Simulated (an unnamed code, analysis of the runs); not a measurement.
# Scatterers in a linear Cu chain, part 3 of 6

Aim: how strongly do single defects scatter electrons in this chain?

unnamed code; DFT RPBE, plane waves, PAW; relaxation of a chain's period (the session's first sound run).

So far. Step 3 (The wire at its relaxed period): At the computed energy nearest the Fermi level there are 1 channel a spin, and the thermal average gives 1.07 G₀. Step 4 (Relaxing the junction, 13 atoms, spin collinear, defect …): The largest force component on a free atom ends at 0.012 eV/Å, under the limit of 0.03. Ru ends nearest to Cu at 2.42 Å and Cu at 2.42 Å; its sphere holds +2.33 μB.

**5. Transmission between the leads, 13 atoms, spin collinear, defect one Cu replaced by Ru**

This step: DFT RPBE, plane waves, PAW; transmission of a junction in a chain (unnamed code).

The cell is now read as a scatterer between two semi-infinite leads, named by two sites one period apart. The scattering states in its self-consistent potential are matched to the leads' states at each energy. One point across is taken, as for a wire in vacuum.

Input file input.yaml:

```yaml
crystal:
  lattice:
    - [7.5, 0.0, 0.0]
    - [0.0, 7.5, 0.0]
    - [0.0, 0.0, 30.7271046627]
  atoms:
    - { symbol: Cu, position: [0.5, 0.5, -1.0e-10] }
    - { symbol: Cu, position: [0.5, 0.5, 0.0762922129] }
    - { symbol: Cu, position: [0.5, 0.5, 0.1525844264] }
    - { symbol: Cu, position: [0.5, 0.5, 0.2288766399] }
    - { symbol: Cu, position: [0.5, 0.5, 0.3060385478], spin: 0.07 }
    - { symbol: Cu, position: [0.5, 0.5, 0.3828605784], spin: 0.26 }
    - { symbol: Ru, position: [0.5, 0.5, 0.4615040415], spin: 2.33 }
    - { symbol: Cu, position: [0.5, 0.5, 0.5401429519], spin: 0.26 }
    - { symbol: Cu, position: [0.5, 0.5, 0.6169627627], spin: 0.07 }
    - { symbol: Cu, position: [0.5, 0.5, 0.6940933035] }
    - { symbol: Cu, position: [0.5, 0.5, 0.7711233604] }
    - { symbol: Cu, position: [0.5, 0.5, 0.8474155739] }
    - { symbol: Cu, position: [0.5, 0.5, 0.9237077869] }
magnetization:
  spin_polarized: true
kpoints:
  mp_grid: { grid: [1, 1, 4] }
scf:
  occupations: { method: fermi_dirac, width: 0.05 }
hamiltonian:
  xc: rpbe
output:
  transmission:
    e_range: [-2, 2]
    de: 0.035
    kmesh: [1, 1]
    reduced_basis: true
    leads: [[12, 0]]
  dos: { projected: true, e_range: [-4, 3] }
  write_potential: true
  write_density: true
  volumetric_format: npy
  elf: true
```

The run is started by

```sh
$ dft run input.yaml --threads 4 --pin off --max-ram 8192MiB --backend cpu --events-out ev --progress --plain --runs-dir out
```

Numbers of over 12 decimals in the logs are rounded to 6 here.

What it wrote:

```text
[...]
Crystal: 13 atoms, lattice volume = 1728.400 Å³
Basis set: ecut = 420 eV, 33815 PW (Γ)
Bands: 149, of which v1, the nominal top of the filled ones, is band 122 counted from 1 (121 counted from 0)
Symmetry: 8 space group operations
[...]
k-points: 3 of 4 (time reversal used)
[...]
Starting moments: Σ|m| = 2.99 μB on 5 of 13 sites
[...]
SCF iter   1: F=—  HF=-85427.359833 eV  |F-HF|=—  |Δ(HF+E_count)|=         —  Δρ=2.71e-2 (↑1.60e-2 ↓2.71e-2)  dr2=2.00e1  dr2_m=1.27e0  M=4.202 μB ∫|m|=4.395 μB  β_m=0.30  ethr=3.10e-3  ⟨swp⟩=7.8  Hψ=3787  notcnv=0  defer=17
[...]
SCF iter  22: F=-85425.725678 eV  HF=-85425.725678 eV  |F-HF|=1.02e-7  |Δ(HF+E_count)|=   1.18e-8  Δρ=1.45e-6 (↑8.45e-7 ↓1.45e-6)  dr2=6.35e-8  dr2_m=6.62e-9  M=4.005 μB ∫|m|=4.232 μB  ethr=3.05e-11  ⟨swp⟩=3.3  Hψ=2012  notcnv=0
SCF 1 converged in 22 iterations: F = -85425.725678 eV  dr2 = 6.35e-8
[...]
transmission: 76 of 456 steps passed
transmission: 114 of 456 steps passed
[...]
transmission: 456 of 456 steps passed
Symmetry: 4 space group operations
[...]
SCF iter   4: F=—  HF=-85425.725278 eV  |F-HF|=—  |Δ(HF+E_count)|=   3.20e-4  Δρ=5.55e-5 (↑2.86e-5 ↓5.55e-5)  dr2=3.05e-4  dr2_m=6.38e-6  M=4.007 μB ∫|m|=4.234 μB  ethr=4.10e-7  ⟨swp⟩=1.0  Hψ=1990  notcnv=0
an SCF along what the orbitals of the run's state read of its open shells (or to have them read: on a GPU, or by another smearing), with 4 of the crystal's symmetry operations given up, reached no lower state that the run goes on to. This is no proof of a minimum
[...]
SCF iter   3: F=—  HF=-85425.725663 eV  |F-HF|=—  |Δ(HF+E_count)|=   4.63e-2  Δρ=1.19e-3 (↑4.49e-4 ↓1.19e-3)  dr2=1.28e-1  dr2_m=3.05e-3  M=3.989 μB ∫|m|=4.225 μB  ethr=4.10e-7  ⟨swp⟩=1.0  Hψ=3130  notcnv=0
[...]
WARN: The output density's exchange-correlation potential varies sharply where the density is thin. Do not read a vacuum level from v_tot or v_xc, or from such a field of the output density. On a cell that repeats whose density bears no net charge and no dipole along the vacuum's axis use v_es (v_loc + v_h of the components); under efield.dipole_correction with no amplitude use v_es + v_field, which holds any externa [...]
SCF converged after 22 iterations
Magnetization: 4.0049 μB (124.0025 up, 119.9975 down)
Absolute magnetization: 4.2326 μB (∫|ρ↑−ρ↓|, with the PAW one-centre terms)
[...]
Per-site moments (μB) at R_I (Å): [(0.011568, 0.966999), (0.00966553, 0.966999), (0.013810, 0.966999), (0.033509, 0.966999), (0.070867, 0.973714), (0.253882, 0.973714), (2.329092, 0.996743), (0.254025, 0.973686), (0.071187, 0.973686), (0.033635, 0.976351), (0.013215, 0.966999), (0.00951659, 0.966999), (0.011534, 0.966999)]
Free energy (F): -85425.725678 eV
[...]
Internal energy: -85425.597768 eV  (E = F + TS)
E sigma→0 (E₀):  -85425.661723 eV
Entropy (-TS):   -0.127909 eV (-9.839 meV/atom)
Fermi energy:    -2.970165 eV
[...]
--- Band table (eV; the first three rows and the last of 6) ---
  k-point 0 ↑: bands = [... 118 lower, -3.2408, -3.2363, -3.2363, -3.1456, -3.1055, -3.1055, -2.5662, -2.5372, ... 23 higher]
  k-point 1 ↑: bands = [... 118 lower, -3.2330, -3.2330, -3.2124, -3.1454, -3.1064, -3.1064, -2.8200, -2.2394, ... 23 higher]
  k-point 2 ↑: bands = [... 118 lower, -3.2298, -3.2298, -3.1453, -3.1073, -3.1073, -3.0603, -3.0229, -1.8963, ... 23 higher]
  k-point 2 ↓: bands = [... 118 lower, -3.0827, -3.0691, -3.0288, -2.7444, -2.7444, -2.5245, -2.1984, -1.8638, ... 23 higher]
--- Transmission ---
  basis      : 497 plane waves across, 38 finite elements along
  points     : 1, standing for a mesh of 1 x 1
[...]
crystal 0  : Cu1, at the sites [12, 0], period 2.3442 Å, over 16.41 Å; its Hamiltonian steps by up to 12.8 meV
[...]
filled         : 48.1 meV over the level at which it is neutral
    channels       : 1.000000e0 up, 1.000000e0 down
[...]
junction   : crystal 0 to crystal 0, 0.47 to 28.86 Å
    transmission   : 9.790232e-1 up, 9.322020e-1 down
    error estimate : 6.910054e-5 up, 5.120779e-5 down from the reduction of the transverse basis, at the most 3.877440e-3 at -0.775000 eV
    conductance    : 1.3130e14 S/m² at 300 K (1.3277e14 on every other energy)
    error estimate : 1.1 % from the energy spacing and 0.0 % from band edges of the leads and from resonances (wavevectors taken as independent; lower de), 0.0 % from the reduction of the transverse basis, 0.6 % from the steps of its leads' Hamiltonians or their offsets (lay more layers), 1.7 % from the distance to neutral
    resistance     : 6.4046e-4 Ω µm² beyond half of each lead's own
```

Run time: 14 min. Hardware: 4 threads of Arm Neoverse N1, shared host; peak memory 5.2 GiB.

Numbers from this step:

| Quantity | Value |
| --- | --- |
| energy at zero smearing | -85425.6617 eV |
| total moment | 4.005 μB |
| absolute moment | 4.233 μB |
| transmission at the energy nearest the Fermi level, spin up | 0.9790 |
| transmission at the energy nearest the Fermi level, spin down | 0.9322 |
| channels at the energy nearest the Fermi level, spin up | 1 |
| channels at the energy nearest the Fermi level, spin down | 1 |
| step of the lead's Hamiltonian | 12.8 meV |
| conductance of the junction | 0.9532 G₀ |

The transmission by energy, zero at the Fermi level:

| energy (eV) | spin up | spin down |
| --- | --- | --- |
| -2.0000 | 0.937 | 0.748 |
| -1.7550 | 0.900 | 0.656 |
| -1.6150 | 0.946 | 0.561 |
| -1.5100 | 1.25 | 0.464 |
| -1.3700 | 1.86 | 0.373 |
| -1.2650 | 1.75 | 0.264 |
| -0.9850 | 0.667 | 1.25 |
| -0.8450 | 1.13 | 1.11 |
| -0.7400 | 1.07 | 1.11 |
| -0.4950 | 1.01 | 1.14 |
| -0.2500 | 0.987 | 1.08 |
| -0.0050 | 0.979 | 0.932 |
| 0.2400 | 0.988 | 0.601 |
| 0.4850 | 0.995 | 0.0270 |
| 0.7650 | 0.999 | 0.668 |
| 1.0100 | 0.999 | 0.854 |
| 1.2550 | 0.999 | 0.921 |
| 1.5000 | 0.999 | 0.950 |
| 1.7450 | 0.999 | 0.965 |

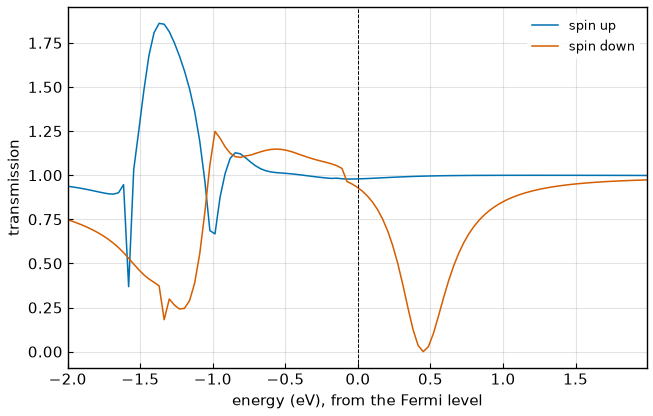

Transmission, plotted against energy.

The open channels of the lead by energy, zero at the Fermi level:

| energy (eV) | spin up | spin down |
| --- | --- | --- |
| -2.000 | 1 | 1 |
| -1.790 | 1 | 1 |
| -1.615 | 1 | 1 |
| -1.405 | 3 | 3 |
| -1.195 | 3 | 3 |
| -0.985 | 4 | 3 |
| -0.810 | 5 | 4 |
| -0.600 | 6 | 6 |
| -0.390 | 4 | 4 |
| -0.215 | 4 | 4 |
| -0.005 | 1 | 1 |
| 0.205 | 1 | 1 |
| 0.415 | 1 | 1 |
| 0.590 | 1 | 1 |
| 0.800 | 1 | 1 |
| 1.010 | 1 | 1 |
| 1.185 | 1 | 1 |
| 1.395 | 1 | 1 |
| 1.605 | 1 | 1 |
| 1.815 | 1 | 1 |

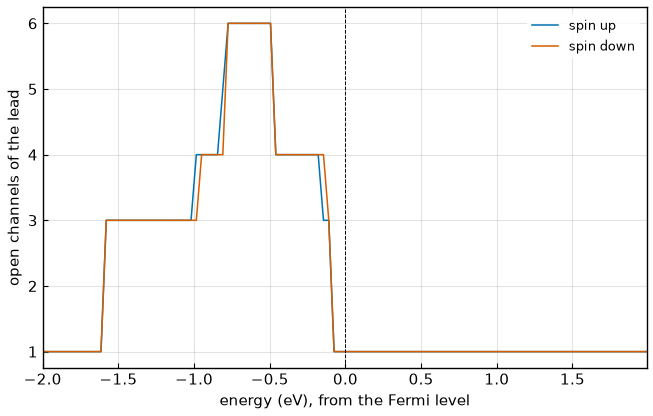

Open channels of the lead against energy.

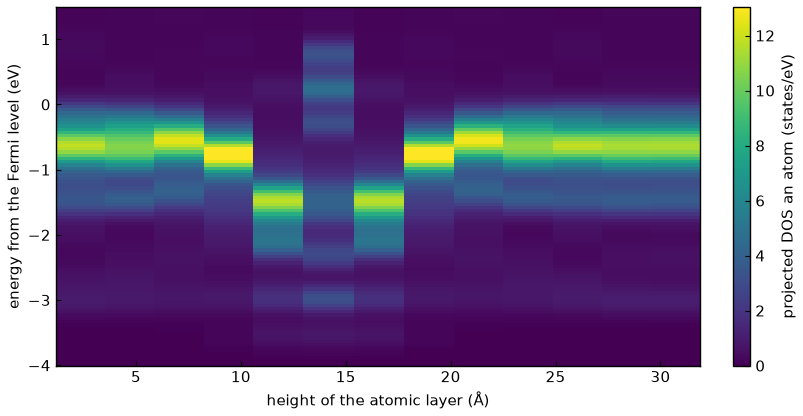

Projected DOS an atom over height of the atomic layer and energy from the Fermi level. Layers: Cu Cu Cu Cu Cu Ru Cu Cu Cu Cu Cu Cu Cu (hydrogen named only where alone); broadened by a Gaussian of 0.15 eV, since few k-points sample the long cell.

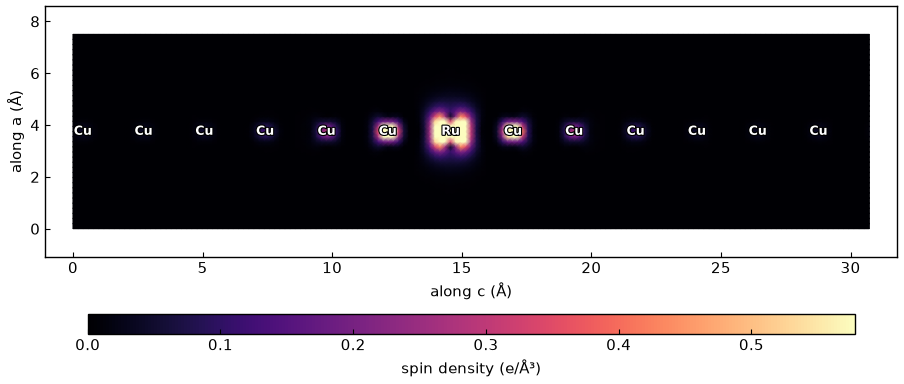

Spin density in the ca plane at fractional y = 0.500, with atoms of Cu and Ru within 0.2 Å of it.

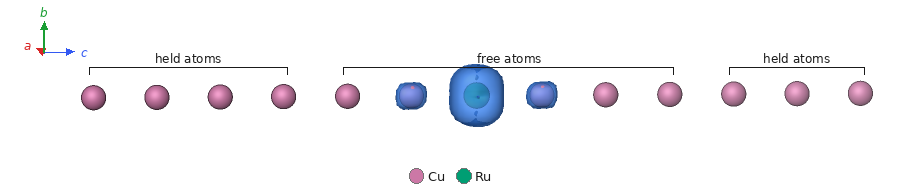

Surface of spin density = 0.1 e/Å³, which holds about 70 % of the integral of its size.

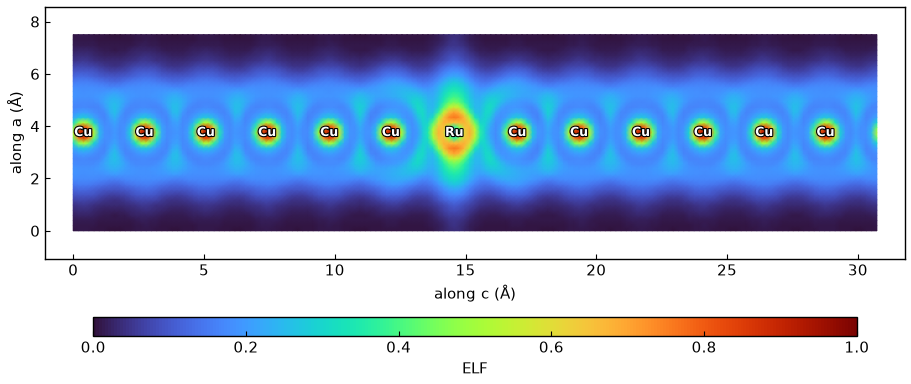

ELF in the ca plane at fractional y = 0.500, with atoms of Cu and Ru within 0.2 Å of it. It is the smooth field of the valence electrons, not physical close to the nuclei.

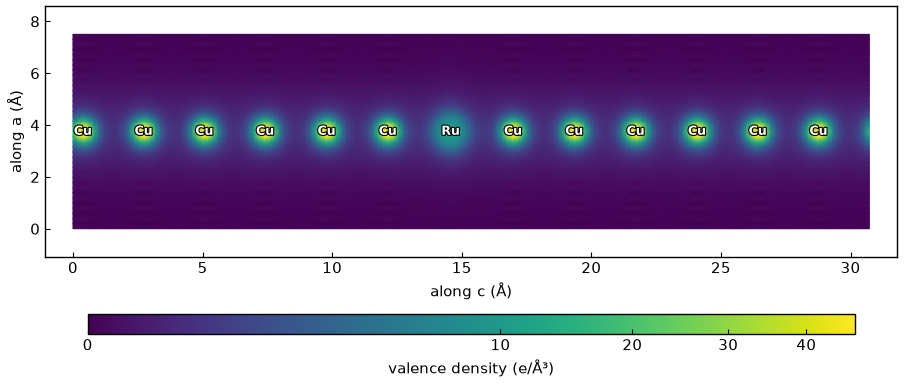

Valence density in the ca plane at fractional y = 0.500, with atoms of Cu and Ru within 0.2 Å of it. It is the smooth field of the valence electrons, not physical close to the nuclei. The colour scale is stretched toward low values.

By hand: the program gives 1.3130 × 10^14 S/m² over the cell's cross-section of 56.25 Å² = 5.625 × 10^-19 m², so one cell conducts 7.386 × 10^-5 S. Divided by G0 = 2e²/h = 7.748 × 10^-5 S this is 0.953 G0, a resistance of 13.5 kΩ.

The conductance is 0.953 G₀, with 1 spin-up and 1 spin-down channels open in the lead. The lead's Hamiltonian steps by 12.8 meV, which the program lets pass, though it counts in the error estimate.

**6. Conductance and thermopower from T(E)**

This step: Landauer integrals over the computed T(E), interpolated linearly between its energies (analysis of the runs above).

Conductance and thermopower are moments of T(E) over the thermal window; sliding the window along E stands for a gate that leaves T(E) rigid.

Numbers from this step:

```
conductance at 300 K, interpolated from T(E) : 0.9531 G₀
thermopower at 300 K                         : 2.704 μV/K
Lorenz number over L0                        : 0.9979
spin polarisation of the transmission        : 2.627 %
```

T(E) held rigid; rough near sharp steps of T(E). The conductance at 300 K by shift of the leads' level:

| shift of the leads' level (eV) | conductance at 300 K (G₀) |
| --- | --- |
| -1.6 | 0.677 |
| -1.4 | 1.06 |
| -1.2 | 0.932 |
| -1.0 | 0.941 |
| -0.8 | 1.11 |
| -0.6 | 1.08 |
| -0.4 | 1.06 |
| -0.2 | 1.03 |
| 0.0 | 0.953 |
| 0.2 | 0.833 |
| 0.4 | 0.551 |
| 0.6 | 0.662 |
| 0.8 | 0.851 |
| 1.0 | 0.923 |
| 1.2 | 0.954 |
| 1.4 | 0.970 |
| 1.6 | 0.978 |

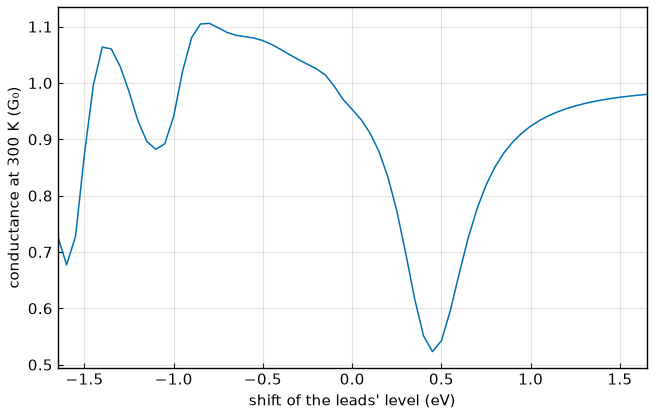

Conductance at 300 K against shift of the leads' level.

T(E) held rigid; rough near sharp steps of T(E). The thermopower at 300 K by shift of the leads' level:

| shift of the leads' level (eV) | thermopower at 300 K (μV/K) |
| --- | --- |
| -1.6 | 2.50 |
| -1.4 | -4.42 |
| -1.2 | 6.95 |
| -1.0 | -10.3 |
| -0.8 | 0.458 |
| -0.6 | 0.337 |
| -0.4 | 1.25 |
| -0.2 | 1.35 |
| 0.0 | 2.70 |
| 0.2 | 9.25 |
| 0.4 | 12.6 |
| 0.6 | -14.2 |
| 0.8 | -4.92 |
| 1.0 | -1.79 |
| 1.2 | -0.814 |
| 1.4 | -0.421 |
| 1.6 | -0.234 |

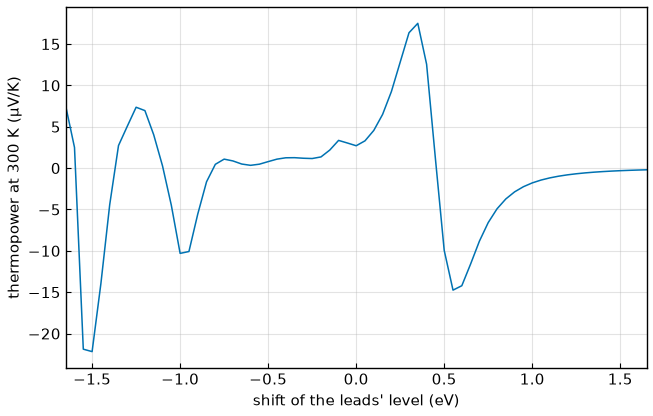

Thermopower at 300 K, plotted against shift of the leads' level.

The two levels move by half the bias each and T(E) is held rigid. Current from the zero-bias T(E) against bias:

| bias (V) | current from the zero-bias T(E) (μA) |
| --- | --- |
| 0.000 | 0 |
| 0.100 | 7.38 |
| 0.200 | 14.8 |
| 0.300 | 22.1 |
| 0.400 | 29.4 |
| 0.500 | 36.5 |
| 0.600 | 43.4 |
| 0.700 | 50.0 |
| 0.800 | 56.3 |
| 0.900 | 62.5 |
| 1.000 | 68.7 |
| 1.100 | 75.1 |
| 1.200 | 81.7 |
| 1.300 | 88.6 |
| 1.400 | 95.7 |
| 1.500 | 103 |
| 1.600 | 111 |
| 1.700 | 118 |
| 1.800 | 126 |
| 1.900 | 133 |
| 2.000 | 141 |

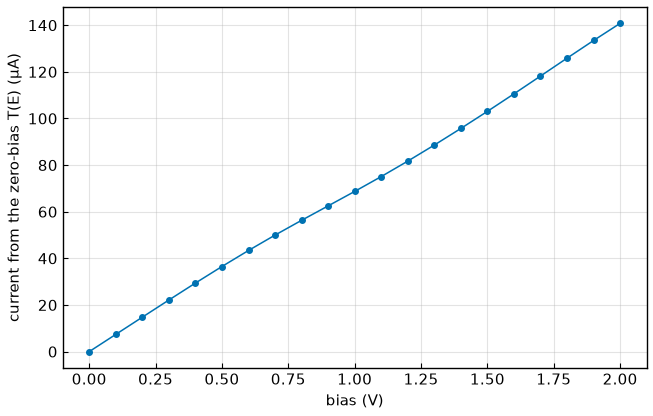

Current from the zero-bias T(E) against bias.

By hand, Mott's formula: S = −(π²k²T/3e) d ln T/dE, and π²k²T/3e = 7.33 μV/K × eV at 300 K. The computed T is 1.94 at -0.075 eV and 1.86 at +0.065 eV (both spins added), so d ln T/dE ≈ -0.295 per eV and S ≈ 2.17 μV/K, against 2.70 from the integrals.

The thermopower is 2.70 μV/K. The Lorenz ratio is 1.00, where the Wiedemann-Franz law gives 1. Moving the level by up to 0.1 eV either way gives 2.7 to 4.6 μV/K.

(Part 3 of 6 ends here.)

[Logs are printed without paths, hosts, clocks, repeated set-up lines and the standing remarks that a program may print on its own settings, such as how far it seeks lower states.]

[Hosts, paths, dates, database ids (printed as entryN), source tags and the programs' standing remarks are cut or masked in the printed files.]
